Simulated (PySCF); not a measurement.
**H₃BrN−, a complex of two parts: interaction energy**

What interaction energy should one expect for `N` with `[Br-]`?

Computed with PySCF 2.14.0; each step states its level. No surroundings beyond the atoms listed, unless a continuum is named. Atoms count from 0, parts from 1.

## Step 1: Starting point

5 atoms, charge -1, multiplicity 1; geometry: GFN2-xTB. Parts: 1 = atoms 0–3, `N`, charge 0; 2 = atom 4, `[Br-]`, charge -1.

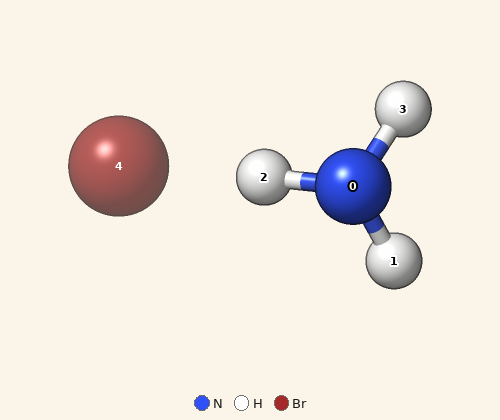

The starting geometry (nitrogen blue, hydrogen white, bromine red), atoms numbered.

## Step 2: Optimising the geometry at PBE0-D3(BJ)/def2-TZVPD

The job: settings as JSON, then the geometry in Å.

```
{"job": {"xc": "PBE0", "basis": "def2-TZVPD", "d3": "d3bj", "grid": 3, "kind": "geom", "shake": 0.01}, "charge": -1, "multiplicity": 1, "parts": [{"atoms": "0-3", "charge": 0, "multiplicity": 1}, {"atoms": "4-4", "charge": -1, "multiplicity": 1}]}
N      0.043394    -0.008280     0.305788
H      0.831756    -0.307096    -0.216913
H     -0.724487    -0.668766     0.075278
H     -0.249369     0.872256    -0.162145
Br    -2.165512    -1.981482    -1.640126
```

Command:

```
$ OMP_NUM_THREADS=1 python cluster_run.py task.json out
```

One launch serves the whole session: the jobs run in the order shown.

Log:

```text
step   0  E = -2630.46626361  max force = 0.028472
step   1  E = -2630.46768681  max force = 0.004591
step   2  E = -2630.46773264  max force = 0.000446
step   3  E = -2630.46773603  max force = 0.000349
optimisation converged
```

Wall time 25 s (1 thread of Arm Neoverse N1, shared host); peak memory 0.52 GiB.

Step by step:

```csv
step,energy from step 0 (eV),largest force component (eV/Å)
0,0.0000,1.4641
1,-0.0387,0.2361
2,-0.0400,0.0229
3,-0.0401,0.0179
```

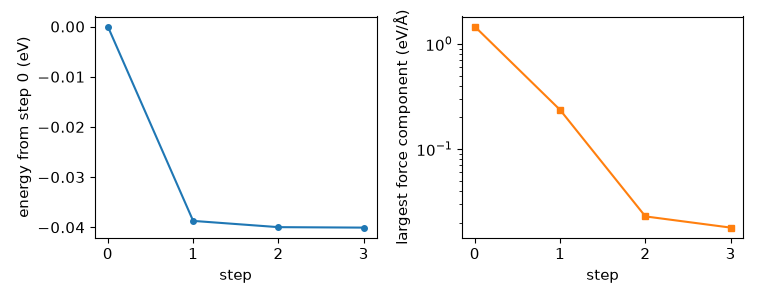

Energy and force, step by step.

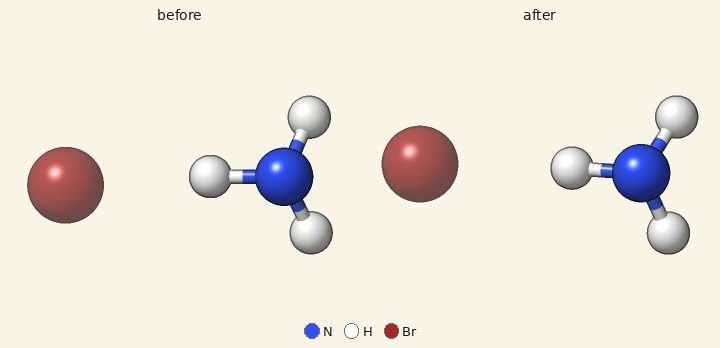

Before and after, at one scale.

Close pairs (by a distance rule), those that changed most:

```
 bond  before (Å)  after (Å)  change (Å)
N0–H3       1.039      1.015      -0.024
N0–H1       0.992      1.015      +0.023
N0–H2       1.039      1.028      -0.010
```

The end geometry stands in the next job.

```csv
at the end point,value
point group (found at 0.08 Å tolerance),Cs
"rotational constants (GHz, main isotopes)","255.2, 2.893, 2.882"
```

Contacts at the end point (a selection, picked against the atoms' radii; other short pairs can be missing):

```
   atoms  distance (Å)  kind (by distance and angle)  angle (°)
H2···Br4          2.55                 hydrogen bond        167
```

Against the parts relaxed at this level the binding energy is -7.63 kcal/mol, without counterpoise.

## Step 3: Coupled-cluster interaction energy: CCSD(T) and MP2, 2.55 Å

The job: settings as JSON, then the geometry in Å.

```
{"job": {"kind": "intercc", "basis": "aug-cc-pVDZ", "basis_mid": "aug-cc-pVTZ", "basis_large": "aug-cc-pVQZ"}, "charge": -1, "multiplicity": 1, "parts": [{"atoms": "0-3", "charge": 0, "multiplicity": 1}, {"atoms": "4-4", "charge": -1, "multiplicity": 1}]}
N      0.044949    -0.062674     0.299784
H      0.872444    -0.402042    -0.180478
H     -0.722411    -0.620490    -0.097321
H     -0.108286     0.872423    -0.064909
Br    -2.351469    -1.880969    -1.595676
```

Method: CCSD(T)/aug-cc-pVDZ and MP2/aug-cc-pVTZ, aug-cc-pVQZ counterpoise interaction energy, frozen core, gas phase.

Log:

```text
part 1, own basis, geometry of the cluster
final grid: 27112 points
cycle   1  E = -56.2055165104  dE = -1.685e-01  |g| = 2.336e-01  |ddm| = 3.143e+00
cycle   2  E = -56.2178475922  dE = -1.233e-02  |g| = 7.849e-02  |ddm| = 4.252e-01
cycle   3  E = -56.2190428301  dE = -1.195e-03  |g| = 2.453e-02  |ddm| = 1.236e-01
cycle   4  E = -56.2192025559  dE = -1.597e-04  |g| = 5.639e-03  |ddm| = 3.498e-02
cycle   5  E = -56.2192189405  dE = -1.638e-05  |g| = 1.216e-03  |ddm| = 1.046e-02
cycle   6  E = -56.2192203960  dE = -1.456e-06  |g| = 3.148e-04  |ddm| = 3.302e-03
cycle   7  E = -56.2192205009  dE = -1.049e-07  |g| = 5.245e-05  |ddm| = 1.186e-03
cycle   8  E = -56.2192205031  dE = -2.229e-09  |g| = 4.898e-06  |ddm| = 1.640e-04
cycle   9  E = -56.2192205031  dE = -1.612e-11  |g| = 6.533e-07  |ddm| = 2.432e-05
converged SCF energy = -56.2192205031

part 2, own basis, geometry of the cluster
final grid: 13080 points
cycle   1  E = -2572.5014404091  dE = -1.294e+00  |g| = 2.624e-01  |ddm| = 9.916e-01
cycle   2  E = -2572.5308395401  dE = -2.940e-02  |g| = 1.508e-01  |ddm| = 8.781e-01
cycle   3  E = -2572.5339723724  dE = -3.133e-03  |g| = 1.626e-02  |ddm| = 1.182e-01
cycle   4  E = -2572.5340365188  dE = -6.415e-05  |g| = 3.318e-03  |ddm| = 3.830e-02
cycle   5  E = -2572.5340449675  dE = -8.449e-06  |g| = 7.148e-04  |ddm| = 1.705e-02
cycle   6  E = -2572.5340453752  dE = -4.077e-07  |g| = 4.643e-05  |ddm| = 5.308e-03
cycle   7  E = -2572.5340453779  dE = -2.661e-09  |g| = 5.083e-06  |ddm| = 4.060e-04
cycle   8  E = -2572.5340453779  dE = -1.592e-11  |g| = 3.096e-07  |ddm| = 1.178e-05
converged SCF energy = -2572.5340453779

part 1, own basis, relaxed alone
final grid: 27112 points
cycle   1  E = -56.2069570114  dE = -1.562e-01  |g| = 2.315e-01  |ddm| = 3.167e+00
cycle   2  E = -56.2189238791  dE = -1.197e-02  |g| = 7.853e-02  |ddm| = 4.303e-01
cycle   3  E = -56.2201158018  dE = -1.192e-03  |g| = 2.433e-02  |ddm| = 1.243e-01
cycle   4  E = -56.2202719672  dE = -1.562e-04  |g| = 5.325e-03  |ddm| = 3.471e-02
cycle   5  E = -56.2202861166  dE = -1.415e-05  |g| = 1.116e-03  |ddm| = 9.654e-03
cycle   6  E = -56.2202873161  dE = -1.200e-06  |g| = 2.938e-04  |ddm| = 2.908e-03
cycle   7  E = -56.2202874098  dE = -9.375e-08  |g| = 5.226e-05  |ddm| = 1.086e-03
cycle   8  E = -56.2202874122  dE = -2.380e-09  |g| = 5.009e-06  |ddm| = 1.660e-04
cycle   9  E = -56.2202874122  dE = -1.720e-11  |g| = 6.407e-07  |ddm| = 2.464e-05
converged SCF energy = -56.2202874122

part 2, own basis, relaxed alone: E = -2572.5340453779 (as before)

cluster
final grid: 5376 points
cycle   1  E = -2628.7604600790  dE = -5.859e-03  |g| = 2.828e-02  |ddm| = 3.202e-01
cycle   2  E = -2628.7609640557  dE = -5.040e-04  |g| = 1.030e-02  |ddm| = 7.354e-02
cycle   3  E = -2628.7610464162  dE = -8.236e-05  |g| = 3.194e-03  |ddm| = 3.289e-02
cycle   4  E = -2628.7610535966  dE = -7.180e-06  |g| = 9.973e-04  |ddm| = 1.024e-02
cycle   5  E = -2628.7610540930  dE = -4.964e-07  |g| = 2.488e-04  |ddm| = 2.436e-03
cycle   6  E = -2628.7610541437  dE = -5.068e-08  |g| = 4.293e-05  |ddm| = 1.085e-03
cycle   7  E = -2628.7610541455  dE = -1.743e-09  |g| = 1.354e-05  |ddm| = 2.602e-04
cycle   8  E = -2628.7610541455  dE = -7.731e-11  |g| = 3.384e-06  |ddm| = 4.416e-05
converged SCF energy = -2628.7610541455

part 1 in the basis of the cluster
final grid: 5376 points
cycle   1  E = -56.2192350310  dE = -1.499e-05  |g| = 7.293e-04  |ddm| = 1.222e-01
cycle   2  E = -56.2192352176  dE = -1.865e-07  |g| = 8.674e-05  |ddm| = 1.316e-02
cycle   3  E = -56.2192352218  dE = -4.222e-09  |g| = 8.590e-06  |ddm| = 1.827e-03
cycle   4  E = -56.2192352218  dE = -4.600e-11  |g| = 3.807e-06  |ddm| = 9.158e-05
converged SCF energy = -56.2192352218

part 2 in the basis of the cluster
final grid: 5376 points
cycle   1  E = -2572.5338352614  dE = -1.831e-05  |g| = 9.414e-04  |ddm| = 5.948e-02
cycle   2  E = -2572.5338357462  dE = -4.849e-07  |g| = 2.362e-04  |ddm| = 6.366e-03
cycle   3  E = -2572.5338357980  dE = -5.179e-08  |g| = 1.247e-04  |ddm| = 1.563e-03
cycle   4  E = -2572.5338358036  dE = -5.603e-09  |g| = 2.344e-05  |ddm| = 3.997e-04
cycle   5  E = -2572.5338358045  dE = -8.736e-10  |g| = 4.934e-06  |ddm| = 2.288e-04
converged SCF energy = -2572.5338358045

Interaction energy (kcal/mol)
  counterpoise       -7.535
  uncorrected        -8.822
  dispersion part     0.000
  deformation         0.246
  binding            -7.289

Decomposition of the uncorrected value (kcal/mol)
  electrostatic      -9.449
  Pauli               8.467
  orbital            -4.049
  dispersion          0.000
  correlation        -3.791

Charge of each part in the cluster: -0.017 -0.983
part 1, own basis, geometry of the cluster
final grid: 27112 points
cycle   1  E = -56.2090073657  dE = -1.693e-01  |g| = 2.384e-01  |ddm| = 3.316e+00
cycle   2  E = -56.2214292872  dE = -1.242e-02  |g| = 8.058e-02  |ddm| = 3.673e-01
cycle   3  E = -56.2226609916  dE = -1.232e-03  |g| = 2.473e-02  |ddm| = 1.216e-01
cycle   4  E = -56.2228221102  dE = -1.611e-04  |g| = 5.824e-03  |ddm| = 3.500e-02
cycle   5  E = -56.2228389946  dE = -1.688e-05  |g| = 1.254e-03  |ddm| = 1.058e-02
cycle   6  E = -56.2228404987  dE = -1.504e-06  |g| = 3.352e-04  |ddm| = 3.128e-03
cycle   7  E = -56.2228406130  dE = -1.143e-07  |g| = 5.770e-05  |ddm| = 1.157e-03
cycle   8  E = -56.2228406158  dE = -2.782e-09  |g| = 5.771e-06  |ddm| = 1.819e-04
cycle   9  E = -56.2228406158  dE = -2.103e-11  |g| = 7.349e-07  |ddm| = 2.126e-05
converged SCF energy = -56.2228406158

part 2, own basis, geometry of the cluster
final grid: 13080 points
cycle   1  E = -2572.5041343938  dE = -1.306e+00  |g| = 2.616e-01  |ddm| = 5.900e+00
cycle   2  E = -2572.5337167776  dE = -2.958e-02  |g| = 1.342e-01  |ddm| = 7.520e-01
cycle   3  E = -2572.5363053982  dE = -2.589e-03  |g| = 2.980e-02  |ddm| = 3.059e-01
cycle   4  E = -2572.5363795953  dE = -7.420e-05  |g| = 4.029e-03  |ddm| = 7.977e-02
cycle   5  E = -2572.5363898122  dE = -1.022e-05  |g| = 8.696e-04  |ddm| = 1.668e-02
cycle   6  E = -2572.5363903950  dE = -5.828e-07  |g| = 8.498e-05  |ddm| = 5.012e-03
cycle   7  E = -2572.5363904065  dE = -1.150e-08  |g| = 7.021e-06  |ddm| = 8.896e-04
cycle   8  E = -2572.5363904065  dE = -3.047e-11  |g| = 3.808e-07  |ddm| = 6.101e-05
converged SCF energy = -2572.5363904065

part 1, own basis, relaxed alone
final grid: 27112 points
cycle   1  E = -56.2104692569  dE = -1.570e-01  |g| = 2.361e-01  |ddm| = 3.341e+00
cycle   2  E = -56.2225289035  dE = -1.206e-02  |g| = 8.056e-02  |ddm| = 3.691e-01
cycle   3  E = -56.2237568222  dE = -1.228e-03  |g| = 2.454e-02  |ddm| = 1.235e-01
cycle   4  E = -56.2239144151  dE = -1.576e-04  |g| = 5.504e-03  |ddm| = 3.478e-02
cycle   5  E = -56.2239290177  dE = -1.460e-05  |g| = 1.154e-03  |ddm| = 9.864e-03
cycle   6  E = -56.2239302568  dE = -1.239e-06  |g| = 3.134e-04  |ddm| = 2.728e-03
cycle   7  E = -56.2239303581  dE = -1.014e-07  |g| = 5.730e-05  |ddm| = 1.047e-03
cycle   8  E = -56.2239303611  dE = -2.934e-09  |g| = 5.875e-06  |ddm| = 1.845e-04
cycle   9  E = -56.2239303611  dE = -2.234e-11  |g| = 7.352e-07  |ddm| = 2.161e-05
converged SCF energy = -56.2239303611

part 2, own basis, relaxed alone: E = -2572.5363904065 (as before)

cluster
final grid: 5376 points
cycle   1  E = -2628.7664100050  dE = -5.820e-03  |g| = 2.848e-02  |ddm| = 2.988e-01
cycle   2  E = -2628.7669138698  dE = -5.039e-04  |g| = 1.055e-02  |ddm| = 6.400e-02
cycle   3  E = -2628.7669955294  dE = -8.166e-05  |g| = 3.601e-03  |ddm| = 3.058e-02
cycle   4  E = -2628.7670036236  dE = -8.094e-06  |g| = 1.207e-03  |ddm| = 1.226e-02
cycle   5  E = -2628.7670042107  dE = -5.871e-07  |g| = 2.835e-04  |ddm| = 3.231e-03
cycle   6  E = -2628.7670042777  dE = -6.701e-08  |g| = 4.612e-05  |ddm| = 1.244e-03
cycle   7  E = -2628.7670042797  dE = -2.036e-09  |g| = 1.253e-05  |ddm| = 3.543e-04
cycle   8  E = -2628.7670042798  dE = -8.731e-11  |g| = 3.633e-06  |ddm| = 5.730e-05
converged SCF energy = -2628.7670042798

part 1 in the basis of the cluster
final grid: 5376 points
cycle   1  E = -56.2228439691  dE = -4.111e-06  |g| = 3.403e-04  |ddm| = 1.018e-01
cycle   2  E = -56.2228440168  dE = -4.769e-08  |g| = 4.108e-05  |ddm| = 9.879e-03
cycle   3  E = -56.2228440180  dE = -1.169e-09  |g| = 3.520e-06  |ddm| = 1.310e-03
cycle   4  E = -56.2228440180  dE = -1.224e-11  |g| = 4.405e-07  |ddm| = 6.535e-05
converged SCF energy = -56.2228440180

part 2 in the basis of the cluster
final grid: 5376 points
cycle   1  E = -2572.5361734756  dE = -5.106e-06  |g| = 7.937e-04  |ddm| = 3.904e-02
cycle   2  E = -2572.5361738314  dE = -3.558e-07  |g| = 3.407e-04  |ddm| = 4.497e-03
cycle   3  E = -2572.5361738745  dE = -4.304e-08  |g| = 1.234e-04  |ddm| = 1.327e-03
cycle   4  E = -2572.5361738855  dE = -1.104e-08  |g| = 2.064e-05  |ddm| = 6.956e-04
cycle   5  E = -2572.5361738860  dE = -5.230e-10  |g| = 5.096e-06  |ddm| = 1.649e-04
converged SCF energy = -2572.5361738860

Interaction energy (kcal/mol)
  counterpoise       -7.743
  uncorrected        -8.681
  dispersion part     0.000
  deformation         0.284
  binding            -7.459

Decomposition of the uncorrected value (kcal/mol)
  electrostatic      -9.434
  Pauli               8.441
  orbital            -4.025
  dispersion          0.000
  correlation        -3.664

Charge of each part in the cluster: -0.017 -0.983
part 1 in the basis of the cluster: E(HF) = -56.204590002  E2 = -0.200252182  E(CCSD corr) = -0.215305552  (T) = -0.005578297
part 2 in the basis of the cluster: E(HF) = -2572.462666261  E2 = -0.148601086  E(CCSD corr) = -0.157642584  (T) = -0.003857920
cluster: E(HF) = -2628.675123319  E2 = -0.351931979  E(CCSD corr) = -0.375265673  (T) = -0.009863988

Counterpoise interaction energy (kcal/mol)
  hf_small                  -4.937
  mp2_small                 -6.869
  ccsd_small                -6.391
  ccsdt_small               -6.659
  hf_large                  -5.011
  mp2_large                 -7.743
  hf_middle                 -5.010
  mp2_middle                -7.535
  scs_mp2_large             -7.063
  mp2_limit                 -7.894
  ccsdt_less_mp2             0.209
  ccsdt_limit_estimate      -7.684
  bsse_mp2_large             0.938
```

Run time: 88 s. Hardware: 1 thread of Arm Neoverse N1, shared host; peak memory 0.61 GiB.

Contacts at this geometry (a selection, picked against the atoms' radii; other short pairs can be missing):

```
   atoms  distance (Å)  kind (by distance and angle)  angle (°)
H2···Br4          2.55                 hydrogen bond        167
```

Differences are taken before rounding.

| method | interaction energy (kcal/mol) | from CCSD(T), limit estimate (kcal/mol) |
| --- | --- | --- |
| HF/aug-cc-pVDZ | -4.94 | +2.75 |
| MP2/aug-cc-pVDZ | -6.87 | +0.82 |
| CCSD/aug-cc-pVDZ | -6.39 | +1.29 |
| CCSD(T)/aug-cc-pVDZ | -6.66 | +1.03 |
| HF/aug-cc-pVQZ | -5.01 | +2.67 |
| MP2/aug-cc-pVQZ | -7.74 | -0.06 |
| SCS-MP2/aug-cc-pVQZ | -7.06 | +0.62 |
| MP2, extrapolated | -7.89 | -0.21 |
| CCSD(T), limit estimate | -7.68 | 0 |

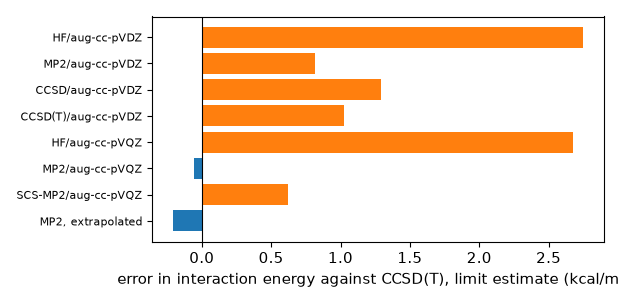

Deviations from CCSD(T), limit estimate, method by method.

These energies keep the parts at their geometry in the cluster; deforming them to it costs 0.28 kcal/mol (MP2).

(Continued in part 2 of 4.)
